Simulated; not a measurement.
## Band gap of AsP (puckered monolayer) from density functionals to GW

Wanted: a ladder of band gaps for AsP (puckered monolayer), from density functionals to G0W0.

Method: density functionals, hybrids and G0W0, plane waves, PAW.

## Step 1: The starting structure

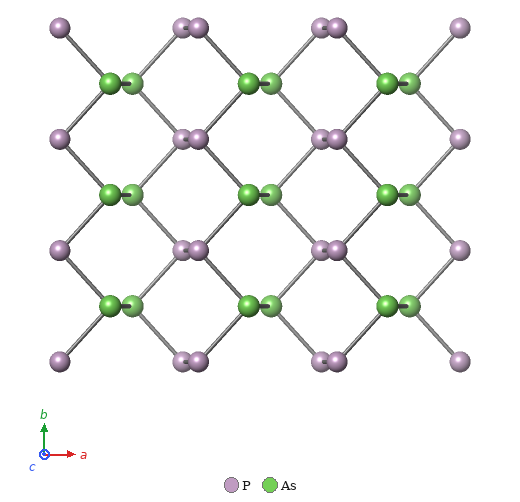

The cell as given, from above (phosphorus pink, arsenic green). 3×3×1 cells are drawn. Some periodic images of atoms are drawn too.

The cell holds 4 atoms: 2 P and 2 As. Cell: a = 4.368 Å, b = 3.507 Å, c = 28.000 Å, α = 90.0°, β = 90.0°, γ = 90.0°. Vacuum lies along c.

The structure was relaxed with PBEsol. The runs that relaxed it are not among those shown. The Coulomb interaction is cut off across the vacuum.

The logs state that the PAW files were generated under PBE.

## Step 2: PBEsol on the 4×6×1 mesh

Levels along a band path and on the mesh show where this functional puts the band edges.

This step: DFT, PBEsol, plane waves, PAW; PAW set soft_1.

input.yaml

```yaml
crystal:
  lattice:
    - [4.3684249849, 0.0, 0.0]
    - [0.0, 3.5070573248, 0.0]
    - [0.0, 0.0, 28.0]
  atoms:
    - { symbol: P, position: [0.0561186001, 0.0, 0.5382768935] }
    - { symbol: As, position: [0.4195760041, 0.5, 0.5427027093] }
    - { symbol: As, position: [0.5804239959, 0.5, 0.4572972907] }
    - { symbol: P, position: [0.9438813999, 0.0, 0.4617231065] }
  periodic: [true, true, false]
kpoints:
  mp_grid: { grid: [4, 6, 1] }
  band_path:
    path: [[0, 0, 0], [0.5, 0, 0], [0.5, 0.5, 0], [0, 0.5, 0], [0, 0, 0]]
    npoints: 10
hamiltonian:
  xc: pbesol
  pseudopotentials: { kind: paw, paw: { folder: soft_1 }, xc_functional: pbe }
scf:
  occupations: { method: fermi_dirac, width: 0.02 }
  n_extra_bands: 5
output:
  eigenvalues: true
  write_density: true
  write_potential: true
  elf: true
  volumetric_format: npy
```

Launch:

```bash
dft run input.yaml --threads 4 --pin off --max-ram 17510MiB --backend cpu --events-out ev --progress --plain --runs-dir out
```

Numbers of over 12 decimals in the logs are rounded to 6 here.

The program printed:

```text
scf.n_extra_bands = 5 over 20 filled bands (N_el = 40.0): the run solves 25 bands
Engine: dft, aarch64-unknown-linux-gnu
Pseudopotentials: kind: paw
Pseudopotential: P, paw, valence charge 5, recommended cutoff 420 eV (normal), soft_1/P.paw
Pseudopotential: As, paw, valence charge 15, recommended cutoff 420 eV (normal), soft_1/As.paw
Functional definition: PBEsol
  exchange = pbesol_x
  correlation = pbesol_c
Crystal: 4 atoms, lattice volume = 428.969 Å³
Basis set: ecut = 420 eV, 8397 PW (Γ)
Bands: 25, of which v1, the nominal top of the filled ones, is band 20 counted from 1 (19 counted from 0)
Symmetry: 4 space group operations
Space group: P2/m (ITA 10), of the structure as read, at distance tolerance 7.5e-5 Å
k-points: 12 of 24
Non-local potential: P, projectors of the file, l = 0: 2, l = 1: 2, l = 2: 1
Non-local potential: As, projectors of the file, l = 0: 2, l = 1: 2, l = 2: 3, l = 3: 1
PAW form: soft (Blöchl's): semilocal exchange-correlation on the pseudo side does not see the compensation charge
PAW frozen core: P, regenerated for the run's functional, and the local potential with it (the file was generated under x = pbe(κ = 0.804, μ = 0.219515), c = pbe(β = 0.066725))
PAW frozen core: As, regenerated for the run's functional, and the local potential with it (the file was generated under x = pbe(κ = 0.804, μ = 0.219515), c = pbe(β = 0.066725))
PAW one-centre angular grid: P, 110 points (default); XC on 64 Gauss nodes
PAW one-centre angular grid: As, 590 points (default); XC on 64 Gauss nodes
Initial density: superposition of atomic densities (neutral atoms: chi_scale 0, normalization atom)
Initial wavefunctions: pseudopotential atomic-orbital guess
Functional: x = pbesol(κ = 0.804, μ = 0.123457), c = pbesol(β = 0.046)
iter 1 solved again at ethr=2.11e-3 eV; its pass at ethr=3.10e-3 eV (dr2=8.43e-1 eV) is discarded
SCF iter   1: F=—  HF=-11105.913984 eV  |F-HF|=—  |Δ(HF+E_count)|=         —  Δρ=1.48e-2  dr2=8.42e-1  ethr=2.11e-3  ⟨swp⟩=1.2  Hψ=2777  notcnv=0
preconditioner: auto → Resta (q_TF=auto, 1.837 Å⁻¹)  ε∞=1.8  [insulator: Δε(μ)=0.890 eV  Ē_g=9.015 eV  σ=0.020 eV  W_gap=1.00  n_scr=44 (ndim 8)  ℏωp=8.0 eV  f_vac=0.755  D(μ)=0.00/eV (n_scr^D=0)  ε∞_Penn≈1.8  vacuum switching on, ρ_ref=5.9e-3 e/Å³]
SCF iter   2: F=—  HF=-11105.727053 eV  |F-HF|=—  |Δ(HF+E_count)|=   1.87e-1  Δρ=7.38e-3  dr2=1.65e-1  ethr=2.10e-3  ⟨swp⟩=3.1  Hψ=518  notcnv=0
SCF iter   3: F=—  HF=-11105.697297 eV  |F-HF|=—  |Δ(HF+E_count)|=   2.98e-2  Δρ=2.13e-3  dr2=3.53e-2  ethr=4.12e-4  ⟨swp⟩=3.3  Hψ=582  notcnv=0  defer=4
SCF iter   4: F=—  HF=-11105.689217 eV  |F-HF|=—  |Δ(HF+E_count)|=   8.08e-3  Δρ=3.79e-4  dr2=4.54e-4  ethr=8.82e-5  ⟨swp⟩=3.8  Hψ=564  notcnv=0  defer=5
SCF iter   5: F=—  HF=-11105.689655 eV  |F-HF|=—  |Δ(HF+E_count)|=   4.39e-4  Δρ=8.74e-5  dr2=6.85e-5  ethr=1.13e-6  ⟨swp⟩=3.3  Hψ=715  notcnv=0  defer=6
SCF iter   6: F=—  HF=-11105.689674 eV  |F-HF|=—  |Δ(HF+E_count)|=   1.87e-5  Δρ=3.44e-5  dr2=1.19e-5  ethr=1.71e-7  ⟨swp⟩=2.8  Hψ=586  notcnv=0  defer=6
SCF iter   7: F=—  HF=-11105.689673 eV  |F-HF|=—  |Δ(HF+E_count)|=   9.27e-7  Δρ=1.17e-5  dr2=1.24e-6  ethr=2.98e-8  ⟨swp⟩=3.1  Hψ=486  notcnv=0  defer=6
SCF iter   8: F=—  HF=-11105.689673 eV  |F-HF|=—  |Δ(HF+E_count)|=   1.90e-7  Δρ=2.90e-6  dr2=1.02e-7  ethr=3.11e-9  ⟨swp⟩=2.6  Hψ=551  notcnv=0  defer=6
SCF iter   9: F=-11105.689673 eV  HF=-11105.689673 eV  |F-HF|=1.97e-9  |Δ(HF+E_count)|=   4.23e-9  Δρ=5.96e-7  dr2=2.85e-9  ethr=2.50e-10  ⟨swp⟩=10.2  Hψ=1043  notcnv=0
SCF 1 converged in 9 iterations: F = -11105.689673 eV  dr2 = 2.85e-9
[...]
NSCF: frozen V_eff on 41 k-points
WARN: The output density's exchange-correlation potential varies sharply where the density is thin. Do not read a vacuum level from v_tot or v_xc, or from such a field of the output density. On a cell that repeats whose density bears no net charge and no dipole along the vacuum's axis use v_es (v_loc + v_h of the components); under efield.dipole_correction with no amplitude use v_es + v_field, which holds any externa [...]
SCF converged after 9 iterations
Free energy (F): -11105.689673 eV
Harris-Foulkes:  -11105.689673 eV  (|F-HF|=1.97e-9)
Internal energy: -11105.689673 eV  (E = F + TS)
E sigma→0 (E₀):  -11105.689673 eV
Fermi energy:    -4.346584 eV
--- Per-component energies (eV) ---
  E_band       = -1021.642122
  E_kinetic    = 329.121403
  E_local      = -57041.170731  (includes V_loc(G=0)·N_el)
  E_nonlocal   = -717.524116
  E_hartree    = 28458.694730
  E_xc         = -282.445209
  E_vxc        = -267.020792  (∫ρ·V_xc dr)
  E_paw        = -5028.892285  (= ΣΔE_a)
  E_vpaw       = -242.431275  (= ΣTr[D̂ρ^β])
  E_aug_tail   = -0.000013  (compensation charges beyond the density's cutoff)
  E_ewald      = 23174.501495
  E_core_change = 2.025053  (= ΣΔE_core)
  E_smearing   = -0.000000  (= −TS)
  E_closure    = -0.000000  (closes the sum)
  Σ components = -11105.689673   (vs F -11105.689673, Δ=0.00e0)
--- Band table (eV; the first three rows and the last of 12) ---
  k-point 0: bands = [... 16 lower, -7.9925, -6.5487, -6.1394, -4.6804, -4.0128, -2.9903, -2.0335, -1.2113, ... 1 higher]
  k-point 1: bands = [... 16 lower, -8.7569, -6.8574, -6.3666, -4.9538, -3.7211, -2.5492, -1.2230 (-1.2230°), -1.0582, ... 1 higher]
  k-point 2: bands = [... 16 lower, -8.0338, -6.9527, -6.4252, -5.6637, -3.7714, -2.9299, -2.6789, -2.0514, ... 1 higher]
  k-point 11: bands = [... 16 lower, -9.3763, -8.9957, -6.3300, -6.1176, -2.3327, -1.8903, -0.0436, 0.0505, ... 1 higher]
  ° read free of the cell's end (the report's vacuum.weakly_bound_levels)
```

The job ended after 5.7 s (4 threads of Arm Neoverse V1, shared host; peak memory 0.74 GiB).

In the SCF lines HF is the Harris–Foulkes energy and dr2 the Hartree energy of the density residual, in eV; the loop may stop once dr2 is under the threshold and the program's other checks hold. Hψ counts applications of the Hamiltonian.

This step gave:

| Quantity | Value |
| --- | --- |
| filled bands | 20 |
| gap | 0.3987 eV |
| valence top at | k = (0.350, 0.000, 0.000) |
| conduction bottom at | Γ |
| least direct gap | 0.6676 eV |
| cell height | 28 Å |
| thickness between outer atoms | 2.391 Å |
| ionisation potential (top face) | 4.411 eV |
| electron affinity (top face) | 4.013 eV |

Over mesh and path the gap is 0.399 eV, from k = (0.350, 0.000, 0.000) to k = Γ. The least direct gap found is 0.668 eV, at k = Γ. The program's warnings for this run: xc potential rough in thin density.

## Step 3: PBEsol+SOC on the 6×8×1 mesh

This run has two-component orbitals with spin-orbit coupling.

This step: DFT, PBEsol with spin-orbit coupling, plane waves, PAW; PAW set soft_1.

input.yaml: that of step 2 with these lines changed.

```diff
@@ -12,3 +12,3 @@
 kpoints:
-  mp_grid: { grid: [4, 6, 1] }
+  mp_grid: { grid: [6, 8, 1] }
   band_path:
@@ -18,11 +18,10 @@
   xc: pbesol
-  pseudopotentials: { kind: paw, paw: { folder: soft_1 }, xc_functional: pbe }
+  pseudopotentials: { kind: paw_fr, paw: { folder: soft_1 }, xc_functional: pbe }
 scf:
   occupations: { method: fermi_dirac, width: 0.02 }
-  n_extra_bands: 5
+  n_extra_bands: 10
+magnetization:
+  noncollinear: true
+  spin_orbit: true
 output:
   eigenvalues: true
-  write_density: true
-  write_potential: true
-  elf: true
-  volumetric_format: npy
```

The program printed:

```text
[...]
non-collinear run that drives no moment, with spin-orbit: no starting moment large enough to seed its density (crystal.atoms[].spin), no starting occupations that ask for one, no magnetisation constraint and no magnetic field, so the semilocal B_xc is pinned to zero
Crystal: 4 atoms, lattice volume = 428.969 Å³
Basis set: ecut = 420 eV, 8397 PW (Γ)
Bands: 50, of which v1, the nominal top of the filled ones, is band 40 counted from 1 (39 counted from 0)
Symmetry: 4 space group operations + 4 with time reversal
[...]
k-points: 20 of 48
Projection manifold: j_resolved (fully-relativistic pseudo-atomic orbitals)
[...]
SCF iter   1: F=—  HF=-11106.154735 eV  |F-HF|=—  |Δ(HF+E_count)|=         —  Δρ=1.48e-2  dr2=8.38e-1  dr2_m=0.00e0 (ungated)  ethr=2.07e-3  |M|=0.00e0 ∫|m|=0.00e0 μB  |m|>n=0.0e0 m-floor=0.0e0 τ_xc=0.0e0  β_m=0.30  ⟨swp⟩=1.4  Hψ=4162  notcnv=0
[...]
site 1: m = (+0.0000, +0.0000, +0.0000) μB, |m| = 0.0000 μB  (R = 0.98 Å)
  site 2: m = (+0.0000, +0.0000, +0.0000) μB, |m| = 0.0000 μB  (R = 0.98 Å)
  site 3: m = (+0.0000, +0.0000, +0.0000) μB, |m| = 0.0000 μB  (R = 0.91 Å)
Free energy (F): -11105.930699 eV
[...]
Internal energy: -11105.930699 eV  (E = F + TS)
E sigma→0 (E₀):  -11105.930699 eV
Entropy (-TS):   -0.000000 eV (-0.000 meV/atom)
Fermi energy:    -4.239239 eV
[...]
--- Band table (eV; the first three rows and the last of 20) ---
  k-point 0: bands = [... 36 lower, -6.1468, -6.1468, -4.6882, -4.6882, -4.0256, -4.0256, -3.0035, -3.0035, ... 6 higher]
  k-point 1: bands = [... 36 lower, -6.4394, -6.4394, -4.8388, -4.8388, -3.8609, -3.8609, -2.2023, -2.2023, ... 6 higher]
  k-point 2: bands = [... 36 lower, -6.2784, -6.2784, -5.3065, -5.3065, -3.4115, -3.4115, -3.3245, -3.3245, ... 6 higher]
  k-point 19: bands = [... 36 lower, -6.3480, -6.3480, -6.1210, -6.1210, -2.3501, -2.3501, -1.9013, -1.9013, ... 6 higher]
  ° read free of the cell's end (the report's vacuum.weakly_bound_levels)
[key lines of the parts left out:]
SCF converged after 8 iterations
Magnetization: |M| = 0.0000 μB,  M = (+0.0000, +0.0000, +0.0000) μB
```

Run time: 69 s. Hardware: 4 threads; peak memory 1.7 GiB.

Numbers from this step:

```
filled bands                    : 40
gap                             : 0.3970 eV
valence top at                  : k = (0.350, 0.000, 0.000)
conduction bottom at            : Γ
least direct gap                : 0.6625 eV
cell height                     : 28 Å
thickness between outer atoms   : 2.391 Å
ionisation potential (top face) : 4.423 eV
electron affinity (top face)    : 4.026 eV
```

Over mesh and path the gap is 0.397 eV, from k = (0.350, 0.000, 0.000) to k = Γ. The least direct gap found is 0.663 eV, at k = Γ. PBEsol+SOC against PBEsol: 0.397 − 0.399 = −0.002 eV. The runs also differ in mesh (4×6×1 and 6×8×1), so how much of this comes from spin-orbit coupling alone is not known.

## Step 4: r2SCAN on the 6×8×1 mesh

r2SCAN is a meta-GGA: it depends on the kinetic-energy density as well as on the density and its gradient.

This step: DFT, r2SCAN, plane waves, PAW; PAW set soft_1.

input.yaml

```yaml
crystal:
  lattice:
    - [4.3684249849, 0.0, 0.0]
    - [0.0, 3.5070573248, 0.0]
    - [0.0, 0.0, 28.0]
  atoms:
    - { symbol: P, position: [0.0561186001, 0.0, 0.5382768935] }
    - { symbol: As, position: [0.4195760041, 0.5, 0.5427027093] }
    - { symbol: As, position: [0.5804239959, 0.5, 0.4572972907] }
    - { symbol: P, position: [0.9438813999, 0.0, 0.4617231065] }
  periodic: [true, true, false]
kpoints:
  mp_grid: { grid: [6, 8, 1] }
  band_path:
    path:
      - [0.0, 0.0, 0.0]
      - [0.5, 0.0, 0.0]
      - [0.5, 0.5, 0.0]
      - [0.0, 0.5, 0.0]
      - [0.35, 0.0, 0.0]
    npoints: 1
hamiltonian:
  xc: r2scan
  pseudopotentials: { kind: paw, paw: { folder: soft_1 } }
scf:
  occupations: { method: fixed }
  n_extra_bands: 5
output:
  eigenvalues: true
  write_density: true
  write_potential: true
  elf: true
  volumetric_format: npy
```

The program printed:

```text
[...]
Crystal: 4 atoms, lattice volume = 428.969 Å³
Basis set: ecut = 500 eV, 10869 PW (Γ), exchange–correlation on 128×108×864 points (64 copies of the dense FFT grid, shifted against one another)
Bands: 25, of which v1, the nominal top of the filled ones, is band 20 counted from 1 (19 counted from 0)
Symmetry: 4 space group operations
[...]
k-points: 20 of 48
[...]
k-point 1: bands = [... 16 lower, -8.8447, -6.9249, -6.6342, -4.9994, -3.7948, -2.0656, -1.4537 (-1.4537°), -1.1210, ... 1 higher]
  k-point 2: bands = [... 16 lower, -8.7234, -7.2717, -6.4906, -5.4698, -3.2902, -3.2132, -1.6530, -0.9142, ... 1 higher]
  k-point 19: bands = [... 16 lower, -9.7136, -9.3030, -6.5543, -6.3625, -2.2199, -1.6962, 0.1662, 0.2209, ... 1 higher]
  ° read free of the cell's end (the report's vacuum.weakly_bound_levels)
[key lines of the parts left out:]
SCF converged after 8 iterations
Free energy (F): -11247.171161 eV
Fermi energy:    -4.615220 eV
```

Run time: 13 s. Hardware: 4 threads; peak memory 1.5 GiB.

This step gave:

* gap: 0.6085 eV
* valence top at: k = (0.350, 0.000, 0.000)
* conduction bottom at: Γ
* least direct gap: 0.8792 eV
* ionisation potential (top face): 4.575 eV
* electron affinity (top face): 3.967 eV

Over mesh and listed points the gap is 0.609 eV, from k = (0.350, 0.000, 0.000) to k = Γ. The least direct gap found is 0.879 eV, at k = Γ. On the 6×8×1 mesh alone the same run gives 0.648 eV, so that mesh misses an edge of r2SCAN: 0.648 − 0.609 = +0.039 eV. r2SCAN against PBEsol: 0.609 − 0.399 = +0.210 eV. The runs also differ in mesh (4×6×1 and 6×8×1) and plane-wave cutoff (420 eV and 500 eV), so how much of this comes from the functional alone is not known. The program's warnings for this run: xc potential rough in thin density.

## Step 5: HSE06 on the 4×4×1 mesh

HSE06 mixes in a quarter of exact exchange at short range.

This step: DFT, HSE06, plane waves, PAW; PAW set soft_1.

input.yaml: that of step 4 with these lines changed.

```diff
@@ -12,3 +12,3 @@
 kpoints:
-  mp_grid: { grid: [6, 8, 1] }
+  mp_grid: { grid: [4, 4, 1] }
   band_path:
@@ -22,3 +22,3 @@
 hamiltonian:
-  xc: r2scan
+  xc: hse06
   pseudopotentials: { kind: paw, paw: { folder: soft_1 } }
@@ -27,2 +27,3 @@
   n_extra_bands: 5
+  convergence: { dr2_threshold: 1.0e-10 }
 output:
```

The program printed:

```text
[...]
davidson cushion auto → on  (no smearing: the cushion is to keep the highest requested band from converging to the state above it; pin scf.eigensolver.cushion to override)
Crystal: 4 atoms, lattice volume = 428.969 Å³
Basis set: ecut = 420 eV, 8397 PW (Γ)
Bands: 25, of which v1, the nominal top of the filled ones, is band 20 counted from 1 (19 counted from 0)
Symmetry: 4 space group operations
[...]
k-points: 9 of 16
[...]
k-point 0: bands = [... 16 lower, -8.6567, -7.0564, -6.6258, -5.0620, -3.7334, -2.5799, -1.5230, -0.6675, ... 1 higher]
  k-point 1: bands = [... 16 lower, -9.1678, -7.5441, -6.7701, -5.7132, -3.0312, -3.0052, -1.3815, -0.5808, ... 1 higher]
  k-point 2: bands = [... 16 lower, -7.9791, -7.4669, -7.4367, -6.7692, -3.0424, -2.9130, -2.7768, -2.6212, ... 1 higher]
  k-point 8: bands = [... 16 lower, -10.1324, -9.6848, -6.9097, -6.6090, -1.9326, -1.4401, 0.5595, 0.6909, ... 1 higher]
  the weakly bound empty levels are not read free of the cell's end (exact_exchange)
[key lines of the parts left out:]
Free energy (F): -11226.490677 eV
Fermi energy:    -5.062017 eV
```

The job ended after 98 s (4 threads; peak memory 6.5 GiB).

Numbers from this step:

| Item | Value |
| --- | --- |
| gap | 0.9841 eV |
| valence top at | k = (0.350, 0.000, 0.000) |
| conduction bottom at | Γ |
| least direct gap | 1.329 eV |
| ionisation potential (top face) | 4.717 eV |
| electron affinity (top face) | 3.733 eV |
| exact-exchange fraction | 0.25 |

Over mesh and listed points the gap is 0.984 eV, from k = (0.350, 0.000, 0.000) to k = Γ. The least direct gap found is 1.329 eV, at k = Γ. On the 4×4×1 mesh alone the same run gives 1.329 eV, so that mesh misses an edge of HSE06: 1.329 − 0.984 = +0.345 eV. HSE06 against PBEsol: 0.984 − 0.399 = +0.585 eV. The runs also differ in mesh (4×6×1 and 4×4×1), so how much of this comes from the functional alone is not known. The program's warnings for this run: xc potential rough in thin density.

## Step 6: PBE0 on the 4×4×1 mesh

PBE0 mixes in a quarter of exact exchange at all distances.

This step: DFT, PBE0, plane waves, PAW; PAW set soft_1.

input.yaml: that of step 5 with these lines changed.

```diff
@@ -22,3 +22,3 @@
 hamiltonian:
-  xc: hse06
+  xc: pbe0
   pseudopotentials: { kind: paw, paw: { folder: soft_1 } }
@@ -27,8 +27,3 @@
   n_extra_bands: 5
-  convergence: { dr2_threshold: 1.0e-10 }
 output:
   eigenvalues: true
-  write_density: true
-  write_potential: true
-  elf: true
-  volumetric_format: npy
```

The program printed:

```text
[...]
Crystal: 4 atoms, lattice volume = 428.969 Å³
Basis set: ecut = 420 eV, 8397 PW (Γ)
Bands: 25, of which v1, the nominal top of the filled ones, is band 20 counted from 1 (19 counted from 0)
Symmetry: 4 space group operations
[...]
k-points: 9 of 16
[...]
SCF iter   6: F=-11223.372213 eV  HF=-11223.372235 eV  |F-HF|=2.18e-5  |Δ(HF+E_count)|=   6.44e-7  Δρ=4.41e-5  dr2=2.49e-5  ethr=1.86e-7  ⟨swp⟩=4.2  Hψ=682  notcnv=0  defer=1
[...]
k-point 0: bands = [... 16 lower, -9.0399, -7.4429, -6.9844, -5.4047, -3.3903, -2.2243, -1.1570, -0.2897, ... 1 higher]
  k-point 1: bands = [... 16 lower, -9.5690, -7.8970, -7.1320, -6.0664, -2.6786, -2.6708, -1.0229, -0.2019, ... 1 higher]
  k-point 2: bands = [... 16 lower, -8.3455, -7.8210, -7.8155, -7.1324, -2.7003, -2.5707, -2.4367, -2.2828, ... 1 higher]
  k-point 8: bands = [... 16 lower, -10.5359, -10.0868, -7.2910, -6.9745, -1.5760, -1.0784, 0.9437, 1.0847, ... 1 higher]
  the weakly bound empty levels are not read free of the cell's end (exact_exchange)
[key lines of the parts left out:]
Free energy (F): -11226.767430 eV
Fermi energy:    -5.404710 eV
```

Run time: 89 s. Hardware: 4 threads; peak memory 6.5 GiB.

This step gave:

```yaml
gap: 1.581 eV
valence_top_at: k = (0.350, 0.000, 0.000)
conduction_bottom_at: Γ
least_direct_gap: 2.014 eV
ionisation_potential_top_face: 4.971 eV
electron_affinity_top_face: 3.390 eV
exact_exchange_fraction: 0.25
```

Over mesh and listed points the gap is 1.581 eV, from k = (0.350, 0.000, 0.000) to k = Γ. The least direct gap found is 2.014 eV, at k = Γ. On the 4×4×1 mesh alone the same run gives 2.014 eV, so that mesh misses an edge of PBE0: 2.014 − 1.581 = +0.433 eV. PBE0 against HSE06: 1.581 − 0.984 = +0.597 eV, with the same mesh, files and cutoff, and both edges at the same k points.

(Continued in part 2 of 2.)

[Paths, hosts, dates, memory and timing lines, banners, echoed tables and standing remarks are left out of the program output.]

[Logs are printed without paths, hosts, clocks, repeated set-up lines and the standing remarks that a program may print on its own settings, such as how far it seeks lower states.]

[Runs of the session that timed out or met a known fault of the program may be left out.]

[Cells called generated may have been cut or substituted from an entry of the Crystallography Open Database or the Materials Project.]

[Hosts, paths, dates, database ids (printed as entryN), source tags and the programs' standing remarks are cut or masked in the printed files.]
